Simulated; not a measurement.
Geometry relaxation of WH3ClOF4

WH3ClOF4, computed with RKS PBE-D4/def2-SVP.

The input holds or restrains some coordinates. It belongs to a series of runs on one base structure; here: pulled along the bonds that form and break, towards end A.

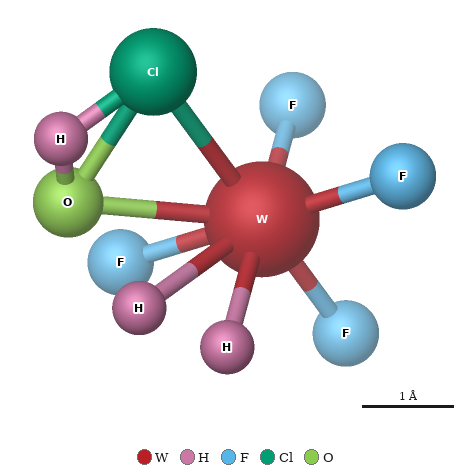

**Figure 1.** The starting structure (ball-and-stick view, seen at an oblique angle). Sticks mark near contacts. Bond lengths as drawn: Cl–H 1.26 Å, Cl–O 1.84 Å, Cl–W 2.39 Å, F–W 1.85 Å, H–O 1.01 Å, H–W 2.07 to 2.20 Å and O–W 2.24 Å.

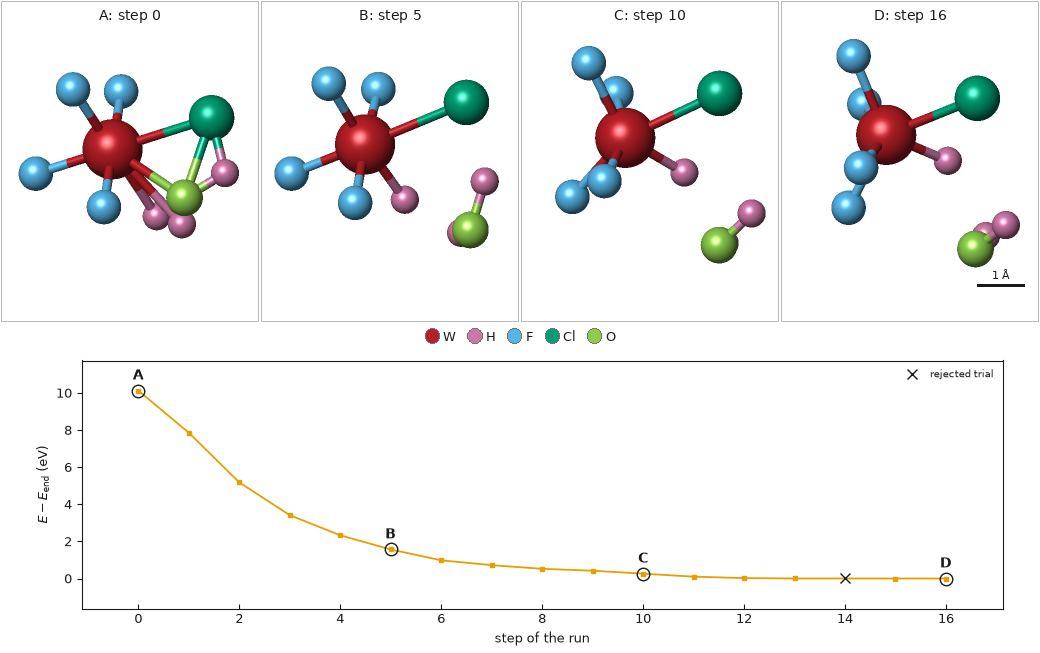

**Figure 2.** Frames of the restrained relaxation (ball-and-stick view, seen at a tilt) above the curves, on which the letters mark them (the first geometry is step 0 here and step 1 in the log).

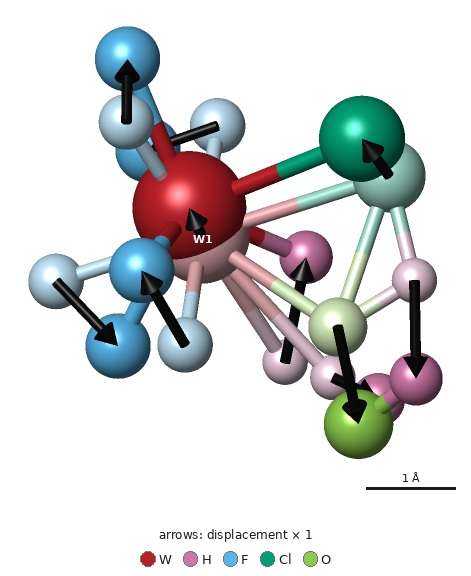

**Figure 3.** Start (faint) and end (solid) with the displacements as black arrows, at true length (ball-and-stick view, seen at a tilt). The two geometries are laid on each other by the best rigid fit. After 16 geometry steps the energy has fallen by 10.127 eV. Largest force component: 14 eV/Å at the start, 0.71 eV/Å at the end. The line search rejected the trial step at point 14 (counted from 0) and went back. O8 moves most after the best rigid fit: 1.29 Å. Largest moves by element: O 1.29 Å, H 1.26 Å, F 1.06 Å, Cl 0.58 Å, W 0.37 Å. Among the contacts that change: Cl6–H9 1.263 → 2.772 Å, Cl6–O8 1.838 → 3.261 Å, W1–O8 2.240 → 3.127 Å, W1–H10 2.196 → 3.065 Å. New bonds form: O8–H10 (1.62 → 0.99 Å). Bonds break: Cl6–H9 (1.26 → 2.77 Å), Cl6–O8 (1.84 → 3.26 Å), W1–H10 (2.20 → 3.07 Å), W1–O8 (2.24 → 3.13 Å). Among the angles that change: H2–W1–F7 180.0° → 135.4°, F4–W1–F7 90.0° → 132.2°, F4–W1–Cl6 180.0° → 142.2°. (Atoms are counted from 1 in the order of the input.)

The input and output of the run follow.

The input
```yaml
crystal:
  periodic: [false, false, false]
  atoms:
    - { symbol: W, position_ang: [0.0, 0.0, 0.0] }
    - { symbol: H, position_ang: [0.0, 0.0, 2.07] }
    - { symbol: F, position_ang: [1.85, 0.0, 0.0] }
    - { symbol: F, position_ang: [0.0, 1.85, 0.0] }
    - { symbol: F, position_ang: [-1.85, 0.0, 0.0] }
    - { symbol: Cl, position_ang: [0.0, -2.39, 0.0] }
    - { symbol: F, position_ang: [0.0, 0.0, -1.85] }
    - { symbol: O, position_ang: [1.4672, -1.5382, 0.7063] }
    - { symbol: H, position_ang: [1.0148, -2.4401, 0.751] }
    - { symbol: H, position_ang: [0.7293, -0.7646, 1.9256] }
basis:
  gaussian: { orbitals: def2-SVP }
hamiltonian:
  xc: pbe
  dispersion: d4
relax:
  f_tol: 0.15
  max_steps: 25
  restrain:
    - { distance: [0, 7], at: 3.14, k: 30.0 }
    - { distance: [9, 1], at: 1.86, k: 30.0 }
    - { distance: [0, 1], at: 1.72, k: 30.0 }
    - { distance: [9, 7], at: 1.01, k: 30.0 }
```

Run as:
```bash
dft run input.yaml --threads 4 --pin off --max-ram 5120MiB --backend cpu --events-out ev --progress --plain --runs-dir out
```

The program's output
```
The last accepted step is kept in [file] (removed where the run ends without a failure and the disk answers)
Engine: dft, aarch64-unknown-linux-gnu
Functional definition: PBE
  parameter kappa = 0.804
  parameter beta = 0.06672455060314922
  exchange = pbe_x(kappa = kappa, mu = beta*pi^2/3)
  correlation = pbe_c(beta = beta)
1411 factors; their error is unknown
mean field evaluation 1: about -27253.6911 eV, gradient 1.1e2 eV
mean field evaluation 2: about -26753.0299 eV, gradient 4.0e2 eV
mean field evaluation 4: about -27246.1755 eV, gradient 1.3e2 eV
mean field evaluation 8: about -27277.1982 eV, gradient 6.9e-1 eV
mean field evaluation 16: about -27273.8887 eV, gradient 2.9e1 eV
mean field evaluation 32: about -27276.6674 eV, gradient 7.2e-1 eV
mean field evaluation 64: about -27276.7178 eV, gradient 6.7e-1 eV
mean field -27277.14730479 eV, -1002.4166743366 hartree, gradient 1.9e-5 eV, S^2 0.000000; 6 other end points of the search recorded, 0 dependent functions left out
the calculation of the forces begins
reference -27277.14737483 eV, -1002.4166769105 hartree; 39, 39 occupied and 96, 96 virtual orbitals, 1411 factors
relax step   1: F+E_penalty+E_count = -27277.44576192 eV  Δ(F+E_penalty+E_count) = +0.000e0 eV  max|allowed force component| = 1.434e1 eV/Å  E_restraint = 29.04420354 eV  max|allowed force component, restraints' pulls added| = 2.868e1 eV/Å  Δτ_max = 0.0000 Å  (299 SCF iters, accepted)
  distance W 0 - O 7 = 2.2400 Å
  distance H 9 - H 1 = 1.0665 Å
  distance W 0 - H 1 = 2.0700 Å
  distance H 9 - O 7 = 1.6216 Å
these checks for a lower state are left out or cut short: starts, cluster_reference, orbital_swaps, neighbouring_geometries, increment
1411 factors; their error is unknown
mean field -27279.42889942 eV, -1002.5005213926 hartree, gradient 2.4e-6 eV, S^2 0.000000; 0 other end points of the search recorded, 0 dependent functions left out
[... from here on the field's lines of each further geometry are left out, up to the last ...]
relax step   2: F+E_penalty+E_count = -27279.71569537 eV  Δ(F+E_penalty+E_count) = -2.270e0 eV  max|allowed force component| = 1.110e1 eV/Å  E_restraint = 14.41312567 eV  max|allowed force component, restraints' pulls added| = 2.329e1 eV/Å  Δτ_max = 0.1949 Å  (88 SCF iters, accepted)
relax step   3: F+E_penalty+E_count = -27282.39366540 eV  Δ(F+E_penalty+E_count) = -2.678e0 eV  max|allowed force component| = 6.299e0 eV/Å  E_restraint = 5.60174593 eV  max|allowed force component, restraints' pulls added| = 1.494e1 eV/Å  Δτ_max = 0.1950 Å  (55 SCF iters, accepted)
relax step   4: F+E_penalty+E_count = -27284.15750766 eV  Δ(F+E_penalty+E_count) = -1.764e0 eV  max|allowed force component| = 4.663e0 eV/Å  E_restraint = 1.47384729 eV  max|allowed force component, restraints' pulls added| = 6.760e0 eV/Å  Δτ_max = 0.1925 Å  (49 SCF iters, accepted)
relax step   5: F+E_penalty+E_count = -27285.24479300 eV  Δ(F+E_penalty+E_count) = -1.087e0 eV  max|allowed force component| = 2.701e0 eV/Å  E_restraint = 0.15996967 eV  max|allowed force component, restraints' pulls added| = 3.516e0 eV/Å  Δτ_max = 0.1949 Å  (50 SCF iters, accepted)
relax step   6: F+E_penalty+E_count = -27286.00674137 eV  Δ(F+E_penalty+E_count) = -7.619e-1 eV  max|allowed force component| = 2.455e0 eV/Å  E_restraint = 0.04727280 eV  max|allowed force component, restraints' pulls added| = 2.455e0 eV/Å  Δτ_max = 0.1957 Å  (50 SCF iters, accepted)
relax step   7: F+E_penalty+E_count = -27286.59244154 eV  Δ(F+E_penalty+E_count) = -5.857e-1 eV  max|allowed force component| = 1.644e0 eV/Å  E_restraint = 0.01538297 eV  max|allowed force component, restraints' pulls added| = 1.965e0 eV/Å  Δτ_max = 0.1999 Å  (47 SCF iters, accepted)
relax step   8: F+E_penalty+E_count = -27286.85386297 eV  Δ(F+E_penalty+E_count) = -2.614e-1 eV  max|allowed force component| = 5.180e-1 eV/Å  E_restraint = 0.01689909 eV  max|allowed force component, restraints' pulls added| = 6.379e-1 eV/Å  Δτ_max = 0.1998 Å  (45 SCF iters, accepted)
relax step   9: F+E_penalty+E_count = -27287.05011120 eV  Δ(F+E_penalty+E_count) = -1.962e-1 eV  max|allowed force component| = 6.350e-1 eV/Å  E_restraint = 0.01432061 eV  max|allowed force component, restraints' pulls added| = 6.198e-1 eV/Å  Δτ_max = 0.2000 Å  (39 SCF iters, accepted)
relax step  10: F+E_penalty+E_count = -27287.15184928 eV  Δ(F+E_penalty+E_count) = -1.017e-1 eV  max|allowed force component| = 1.621e0 eV/Å  E_restraint = 0.00511027 eV  max|allowed force component, restraints' pulls added| = 1.621e0 eV/Å  Δτ_max = 0.1935 Å  (39 SCF iters, accepted)
relax step  11: F+E_penalty+E_count = -27287.31251428 eV  Δ(F+E_penalty+E_count) = -1.607e-1 eV  max|allowed force component| = 1.218e0 eV/Å  E_restraint = 0.00540259 eV  max|allowed force component, restraints' pulls added| = 1.102e0 eV/Å  Δτ_max = 0.2000 Å  (39 SCF iters, accepted)
relax step  12: F+E_penalty+E_count = -27287.47320932 eV  Δ(F+E_penalty+E_count) = -1.607e-1 eV  max|allowed force component| = 1.030e0 eV/Å  E_restraint = 0.00662292 eV  max|allowed force component, restraints' pulls added| = 5.370e-1 eV/Å  Δτ_max = 0.2000 Å  (39 SCF iters, accepted)
relax step  13: F+E_penalty+E_count = -27287.55033227 eV  Δ(F+E_penalty+E_count) = -7.712e-2 eV  max|allowed force component| = 8.980e-1 eV/Å  E_restraint = 0.00750643 eV  max|allowed force component, restraints' pulls added| = 2.958e-1 eV/Å  Δτ_max = 0.2000 Å  (38 SCF iters, accepted)
relax step  14: F+E_penalty+E_count = -27287.57051872 eV  Δ(F+E_penalty+E_count) = -2.019e-2 eV  max|allowed force component| = 6.697e-1 eV/Å  E_restraint = 0.00881318 eV  max|allowed force component, restraints' pulls added| = 7.630e-2 eV/Å  Δτ_max = 0.0851 Å  (40 SCF iters, accepted)
relax step  15: F+E_penalty+E_count = -27287.56438874 eV  Δ(F+E_penalty+E_count) = +6.130e-3 eV  max|allowed force component| = 6.651e-1 eV/Å  E_restraint = 0.00835606 eV  max|allowed force component, restraints' pulls added| = 5.908e-1 eV/Å  Δτ_max = 0.1629 Å  (33 SCF iters, rejected (line search))
relax step  16: F+E_penalty+E_count = -27287.57237540 eV  Δ(F+E_penalty+E_count) = -1.857e-3 eV  max|allowed force component| = 6.974e-1 eV/Å  E_restraint = 0.00852343 eV  max|allowed force component, restraints' pulls added| = 1.818e-1 eV/Å  Δτ_max = 0.0794 Å  (34 SCF iters, accepted)
the calculation of the forces begins
reference -27287.32016437 eV, -1002.7905200305 hartree; 39, 39 occupied and 96, 96 virtual orbitals, 1411 factors
relax step  17: F+E_penalty+E_count = -27287.57288704 eV  Δ(F+E_penalty+E_count) = -5.116e-4 eV  max|allowed force component| = 7.085e-1 eV/Å  E_restraint = 0.00845303 eV  max|allowed force component, restraints' pulls added| = 1.373e-2 eV/Å  Δτ_max = 0.0087 Å  (35 SCF iters, accepted)
  distance W 0 - O 7 = 3.1271 Å
  distance H 9 - H 1 = 1.8668 Å
  distance W 0 - H 1 = 1.7146 Å
  distance H 9 - O 7 = 0.9920 Å
1411 factors; their error is unknown
mean field evaluation 224: about -27286.3251 eV, gradient 2.4e1 eV
mean field -27287.32009436 eV, -1002.7905174578 hartree, gradient 1.4e-5 eV, S^2 0.000000; 1 other end points of the search recorded, 0 dependent functions left out
the calculation of the forces begins
reference -27287.32016436 eV, -1002.7905200305 hartree; 39, 39 occupied and 96, 96 virtual orbitals, 1411 factors
Total energy: -27287.57295705 eV, -1002.7998099903 hartree
Atom 0 at    -0.093797     0.011701    -0.324691 Å, force     0.184346    -0.240489     0.410252 eV/Å
Atom 1 at    -0.539598    -0.723189     1.158940 Å, force    -0.106406     0.120504    -0.265241 eV/Å
Atom 2 at     1.639643     0.119752    -1.020287 Å, force    -0.000400    -0.003217     0.000709 eV/Å
Atom 3 at     0.542057     1.348103     0.811813 Å, force     0.002962     0.003004     0.002069 eV/Å
Atom 4 at    -1.739031     0.842020     0.022153 Å, force    -0.003124     0.001176    -0.000273 eV/Å
Atom 5 at    -0.039819    -2.291322    -0.668524 Å, force    -0.001450     0.012121    -0.001090 eV/Å
Atom 6 at    -0.813196     0.066423    -2.057906 Å, force    -0.002276     0.000742    -0.002567 eV/Å
Atom 7 at     1.718054    -1.267660     1.879735 Å, force    -0.708459     0.179047    -0.028037 eV/Å
Atom 8 at     1.706154    -2.160809     1.479948 Å, force     0.000075     0.004920     0.002460 eV/Å
Atom 9 at     0.830833    -1.227918     2.321718 Å, force     0.634732    -0.077806    -0.118282 eV/Å
Dipole moment:    -0.080504    -0.399764     0.265962 e Å
```

Trajectory as extended XYZ (Å, eV, eV/Å), 11 of the 17 frames kept, from step=1 to step=17
```
10
Properties=species:S:1:pos:R:3:forces:R:3 step=1 energy=-27277.44576
W     0.0000    0.0000    0.0000    2.4983  -2.3549   0.1240
H     0.0000    0.0000    2.0700    1.3827  -1.0948  -0.2747
F     1.8500    0.0000    0.0000    3.4331   7.8770  -3.1027
F     0.0000    1.8500    0.0000   -0.4887   1.0711   0.8047
F    -1.8500    0.0000    0.0000   -1.0732   0.0538   0.3871
Cl    0.0000   -2.3900    0.0000  -14.3431  -5.6737  -8.1393
F     0.0000    0.0000   -1.8500   -0.0020  -0.0319  -0.7466
O     1.4672   -1.5382    0.7063    5.1839   1.6767   6.3668
H     1.0148   -2.4401    0.7510    4.6428  -2.8210   4.9469
H     0.7293   -0.7646    1.9256   -1.2338   1.2977  -0.3662
10
Properties=species:S:1:pos:R:3:forces:R:3 step=3 energy=-27282.39366
W    -0.0988    0.1317    0.0306    5.4717  -4.9986   0.6615
H    -0.1318    0.1388    1.9470    0.1986  -0.2775  -1.1412
F     1.8395    0.0788   -0.0325   -1.5872   3.1324  -1.5789
F    -0.0083    1.8975    0.0058   -0.2374   3.1005   0.1263
F    -1.8924    0.0017    0.0061   -1.9764   0.0458   0.1607
Cl   -0.1258   -2.4154   -0.0819   -6.2995  -0.9407  -4.2359
F    -0.0033   -0.0001   -1.8546   -0.3044   0.1050  -0.3172
O     1.6220   -1.6369    1.0142    0.5134   1.8858   6.2039
H     1.0445   -2.4738    0.7958    1.9798   0.2452   1.9471
H     0.9657   -1.0053    1.7724    2.2414  -2.2980  -1.8265
10
Properties=species:S:1:pos:R:3:forces:R:3 step=4 energy=-27284.15751
W    -0.1272    0.1666    0.0330    4.6626  -4.3218  -0.4676
H    -0.1667    0.1746    1.8585    0.1421  -0.2155  -0.6579
F     1.8016    0.1098   -0.0499   -1.9130   1.6802  -0.6769
F    -0.0124    1.9427    0.0063   -0.2938   2.4824   0.1533
F    -1.9197    0.0037    0.0073   -1.6929   0.1873   0.1387
Cl   -0.1862   -2.4099   -0.1279   -3.5823   0.3687  -2.3204
F    -0.0126    0.0047   -1.8613   -0.3428   0.1615  -0.1925
O     1.7025   -1.7036    1.1758   -0.1294   0.1863   2.8899
H     1.0607   -2.4602    0.8143    1.8351   1.0266   1.5270
H     1.0712   -1.1113    1.7470    1.3143  -1.5556  -0.3936
10
Properties=species:S:1:pos:R:3:forces:R:3 step=6 energy=-27286.00674
W    -0.1168    0.1449   -0.0908    0.6244  -1.3155  -0.7022
H    -0.1059    0.0699    1.6441    0.1242  -0.2793   0.2435
F     1.7389    0.1778   -0.1015   -0.4047   0.3704  -0.1707
F    -0.0988    1.9851    0.0548   -0.3001   0.0610   0.1201
F    -1.9580    0.0786    0.0145   -0.2190   0.4672   0.0867
Cl   -0.3478   -2.3123   -0.1781   -0.7908   1.0569  -0.5293
F    -0.0651    0.0493   -1.9868   -0.0950   0.0093  -0.3817
O     1.8432   -1.8206    1.4422   -1.6229  -1.4711  -0.8187
H     1.1256   -2.3817    0.8643    2.4553   1.2783   1.8220
H     1.1960   -1.2739    1.9403    0.2286  -0.1772   0.3303
10
Properties=species:S:1:pos:R:3:forces:R:3 step=7 energy=-27286.59244
W    -0.1016    0.0559   -0.1645   -0.1289   0.5750  -0.8018
H    -0.0807   -0.1074    1.5554   -0.0331  -0.1847   0.2645
F     1.7414    0.1599   -0.1857   -0.0700   0.3304  -0.2784
F    -0.1332    1.8821    0.1399    0.1157   0.2814   0.1190
F    -1.9485    0.2198   -0.0005   -0.0198   0.0617  -0.0280
Cl   -0.4340   -2.2015   -0.2567   -0.3761  -0.5695  -0.2043
F    -0.1440    0.0870   -2.0867   -0.0482   0.0071   0.1119
O     1.8739   -1.7653    1.5156   -1.6444  -0.7566  -0.0920
H     1.2073   -2.3154    0.9662    1.5374   0.7296   1.2406
H     1.2307   -1.2979    2.1199    0.6674  -0.4746  -0.3315
10
Properties=species:S:1:pos:R:3:forces:R:3 step=9 energy=-27287.05011
W    -0.0648    0.0784   -0.2338    0.4799   0.6350  -0.4745
H    -0.2099   -0.4142    1.4235   -0.2457   0.0694  -0.1744
F     1.7744    0.2502   -0.5366   -0.5326  -0.1056   0.0163
F     0.0217    1.8565    0.3735    0.1601  -0.5536   0.1208
F    -1.8975    0.3710   -0.0671   -0.0443   0.1681  -0.1209
Cl   -0.4554   -2.2083   -0.4062    0.2559  -0.0033  -0.0541
F    -0.3699    0.1090   -2.1311   -0.1701  -0.2026   0.5396
O     1.8432   -1.6156    1.6131   -0.5303   0.1274   0.3852
H     1.3744   -2.4081    1.2740    0.1461   0.0331  -0.0005
H     1.1952   -1.3019    2.2935    0.4810  -0.1679  -0.2373
10
Properties=species:S:1:pos:R:3:forces:R:3 step=11 energy=-27287.31251
W    -0.0728    0.0565   -0.2712    0.4913   0.3595  -0.0721
H    -0.3711   -0.5815    1.3051   -0.2013   0.1948  -0.2583
F     1.7435    0.1500   -0.7292   -0.4994  -0.0548  -0.0135
F     0.2487    1.6887    0.6360   -0.0263  -0.8447  -0.2003
F    -1.8681    0.5381   -0.0851    0.0458   0.1501  -0.0095
Cl   -0.3626   -2.2515   -0.5183    0.2546   0.1864  -0.0520
F    -0.5440    0.1138   -2.1232    0.0240  -0.1287   0.5877
O     1.8374   -1.4417    1.7134   -1.2178  -0.8117  -0.0966
H     1.5284   -2.3370    1.3655    0.4584   1.1020   0.3580
H     1.0718   -1.2183    2.3099    0.6707  -0.1529  -0.2434
10
Properties=species:S:1:pos:R:3:forces:R:3 step=12 energy=-27287.47321
W    -0.0787    0.0355   -0.2968    0.3088   0.0934   0.3299
H    -0.4204   -0.6521    1.2433   -0.2280   0.1614  -0.2861
F     1.7078    0.1049   -0.8453   -0.2188   0.0000  -0.0272
F     0.3727    1.5563    0.7203   -0.0337  -0.5370  -0.1816
F    -1.8340    0.6436   -0.0400    0.1233   0.0489  -0.0057
Cl   -0.2442   -2.2760   -0.6044    0.1496   0.1659  -0.0027
F    -0.6490    0.1161   -2.0999   -0.0084  -0.0781   0.2429
O     1.7955   -1.3588    1.7821   -1.0301  -0.2990  -0.0068
H     1.5749   -2.2489    1.4011    0.2245   0.5309   0.1643
H     0.9868   -1.2037    2.3424    0.7128  -0.0865  -0.2270
10
Properties=species:S:1:pos:R:3:forces:R:3 step=14 energy=-27287.57052
W    -0.0897    0.0144   -0.3201    0.2252  -0.2713   0.4193
H    -0.5184   -0.7155    1.1725   -0.1458   0.1494  -0.3001
F     1.6464    0.1298   -1.0123   -0.0496  -0.0302   0.0044
F     0.5372    1.3601    0.8052    0.0045   0.0763   0.0554
F    -1.7436    0.8322    0.0154    0.0233  -0.0039   0.0156
Cl   -0.0286   -2.2924   -0.6436    0.0073  -0.0115  -0.0304
F    -0.8026    0.0490   -2.0557   -0.0204  -0.0034  -0.0336
O     1.7142   -1.2813    1.8798   -0.6697   0.1959  -0.0268
H     1.6575   -2.1426    1.4175   -0.0032  -0.0026   0.0429
H     0.8388   -1.2366    2.3440    0.6283  -0.0987  -0.1467
10
Properties=species:S:1:pos:R:3:forces:R:3 step=15 energy=-27287.56439 accepted=F
W    -0.0968    0.0198   -0.3275    0.1229  -0.3496   0.3945
H    -0.5604   -0.7113    1.1530   -0.0444   0.0931  -0.2531
F     1.6333    0.1357   -1.0311   -0.0036   0.0045   0.0139
F     0.5416    1.3500    0.8151    0.0128   0.0030   0.0078
F    -1.7413    0.8537    0.0212    0.0283   0.0067  -0.0255
Cl   -0.0291   -2.2841   -0.6725   -0.0195   0.0446   0.0159
F    -0.8234    0.0600   -2.0567   -0.0060   0.0436  -0.0228
O     1.7199   -1.2757    1.8650   -0.6651  -0.3102  -0.1838
H     1.7396   -2.2120    1.5400   -0.0647   0.5908   0.1706
H     0.8281   -1.2190    2.2964    0.6393  -0.1265  -0.1175
10
Properties=species:S:1:pos:R:3:forces:R:3 step=17 energy=-27287.57289
W    -0.0938    0.0117   -0.3247    0.1843  -0.2405   0.4103
H    -0.5396   -0.7232    1.1589   -0.1064   0.1205  -0.2652
F     1.6396    0.1198   -1.0203   -0.0004  -0.0032   0.0007
F     0.5421    1.3481    0.8118    0.0030   0.0030   0.0021
F    -1.7390    0.8420    0.0222   -0.0031   0.0012  -0.0003
Cl   -0.0398   -2.2913   -0.6685   -0.0014   0.0121  -0.0011
F    -0.8132    0.0664   -2.0579   -0.0023   0.0007  -0.0026
O     1.7181   -1.2677    1.8797   -0.7085   0.1790  -0.0280
H     1.7062   -2.1608    1.4799    0.0001   0.0049   0.0025
H     0.8308   -1.2279    2.3217    0.6347  -0.0778  -0.1183
```

Results in brief

- outcome: converged under the restraints of the input
- total energy: −27287.5730 eV
- mean-field energy: −27287.3202 eV
- largest force (length of the vector) at the end, held atoms and coordinates included: 0.731 eV/Å
- hardware: 4 threads of Arm Neoverse V2, 24 GiB of memory available, shared host
- wall time: 49 s (CPU time 3.1 min)
- peak memory: 0.32 GiB
